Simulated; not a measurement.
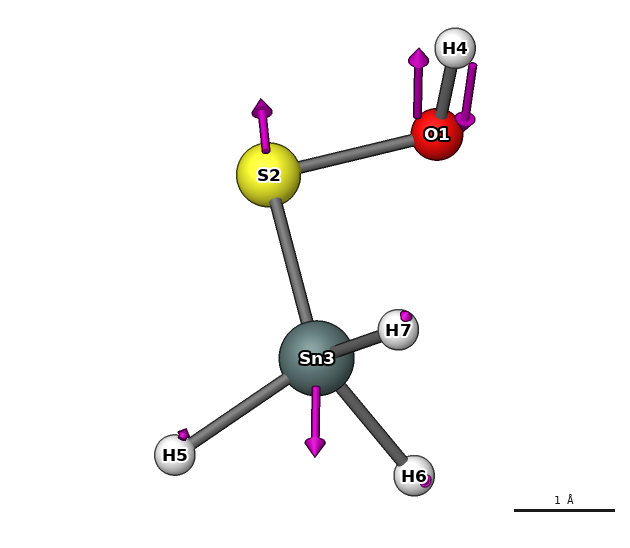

Arrows show the forces on the atoms, 0.2 Å of arrow for 1 eV/Å; forces under a tenth of the largest aren't drawn. Level of theory: BLYP-D4/def2-TZVPP.

Along which bond is the force strongest?

Answer. O1–H4, now 1.155 Å: the forces pull its atoms together, so a first step downhill shortens it.

List the force components in the frame of the picture (x right, y up, z towards the viewer), in eV/Å.

| atom | Fx | Fy | Fz |
| --- | --- | --- | --- |
| O1 | 0.07 | 3.47 | 3.14 |
| S2 | −0.28 | 2.68 | −2.01 |
| Sn3 | −0.06 | −3.54 | 2.16 |
| H4 | −0.49 | −3.37 | −2.97 |
| H5 | 0.24 | 0.54 | −0.22 |
| H6 | 0.31 | −0.14 | −0.56 |
| H7 | 0.20 | 0.36 | 0.46 |

Run time: the BLYP-D4/def2-TZVPP run behind this (7 atoms in its input) took 1.8 s (wall time) on 4 threads (processor not recorded). The program was a development build.
